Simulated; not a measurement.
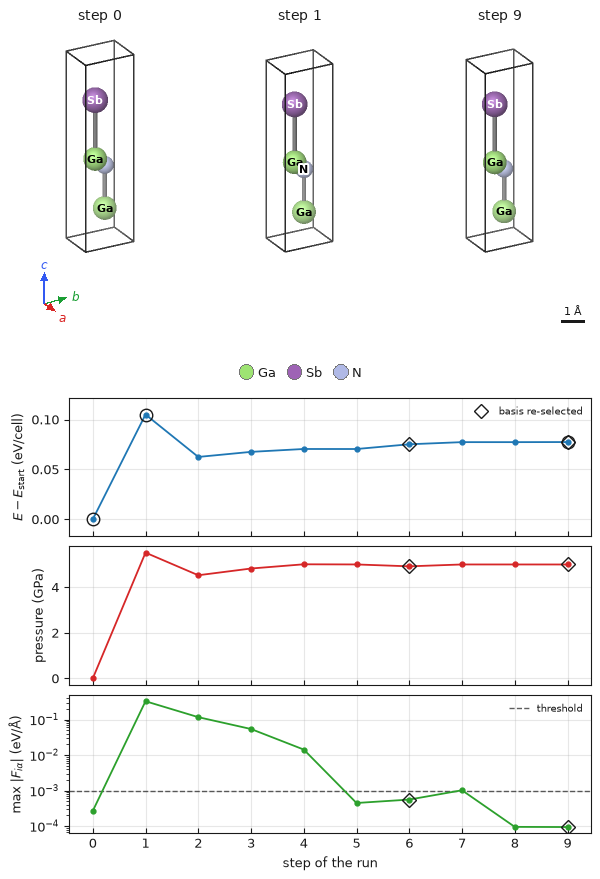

Frames of a relaxation of a crystal of Ga2SbN (a generated structure, set up in P3m1), marked on the history of the run. Style: ball-and-stick. Shown: the cell of the calculation, slightly off an axis.

Case: relaxed at 5 GPa.

These are results of DFT PBEsol, scalar-relativistic, plane waves, PAW, not measurements.

Input file:
```yaml
crystal:
  lattice:
    - [3.1501176184, 0.0, 0.0]
    - [-1.5750588092, 2.7280818824, 0.0]
    - [0.0, 0.0, 8.6258009735]
  atoms:
    - { symbol: Ga, position: [0.3333333333, 0.6666666667, 0.1474361466] }
    - { symbol: Ga, position: [0.6666666667, 0.3333333333, 0.4549011175] }
    - { symbol: Sb, position: [0.6666666667, 0.3333333333, 0.7695314366] }
    - { symbol: "N", position: [0.3333333333, 0.6666666667, 0.3781312994] }
basis:
  ecutwfc: 420
kpoints:
  mp_grid: { grid: [12, 12, 6] }
hamiltonian:
  xc: pbesol
scf:
  occupations: { method: fermi_dirac, width: 0.15 }
output:
  forces: true
  stress: true
  eigenvalues: true
relax:
  adjacent_minimum: "off"
  f_tol: 0.001
  max_steps: 60
  cell: { stress_tol: 0.02, p_target: 5.0 }
```

Run as
```bash
dft run input.yaml --threads 2 --pin off --max-ram 6144MiB --backend cpu --events-out ev --progress --plain --runs-dir out
```

**Describe the path.**

The largest move relative to the cell is that of Sb3, 0.11 Å along +c. Largest moves by element: Sb 0.11 Å, Ga 0.10 Å, N 0.03 Å. The drawn cell changes as follows: a = b 3.150 → 3.100 Å (−1.6 %), c 8.626 → 8.232 Å (−4.6 %); the volume changes by −7.6 %. Near-neighbour distances that change, for instance: Ga1–Sb3 3.733 → 3.414 Å, Sb3–Sb3 3.150 → 3.100 Å, Ga2–Sb3 2.714 → 2.683 Å, Ga2–N4 1.936 → 1.912 Å. The space group stays P3m1 (No. 156). Over 7 accepted moves (9 points after the start) the energy rises by 77.5 meV per cell of the calculation. With the target pressure of 5 GPa, the enthalpy E + pV changes by −97.5 meV per cell of the calculation. Largest force component: 0.00027 eV/Å at the start, under 0.0001 eV/Å at the end. Pressure: 0.00 GPa at the start and 5.00 GPa at the end. The SCF was repeated twice at an unchanged geometry on a basis and grid sized afresh for the cell, which shifted the energy by 4.7 meV per cell of the calculation at most. Cost: 50 s on 2 threads of Intel(R) Xeon(R) 6975P-C (Granite Rapids) (shared host), peak memory 0.55 GiB. From step 0 to 1: Ga and Sb atoms move most (0.12 Å), volume −8.6 %, energy +0.105 eV per cell of the calculation. From step 1 to 9: Ga1 moves most (0.03 Å), volume +1.2 %, energy −27.6 meV per cell of the calculation.

Limits of the set-up: layers or molecules are held without a dispersion correction, so their spacing is unreliable.
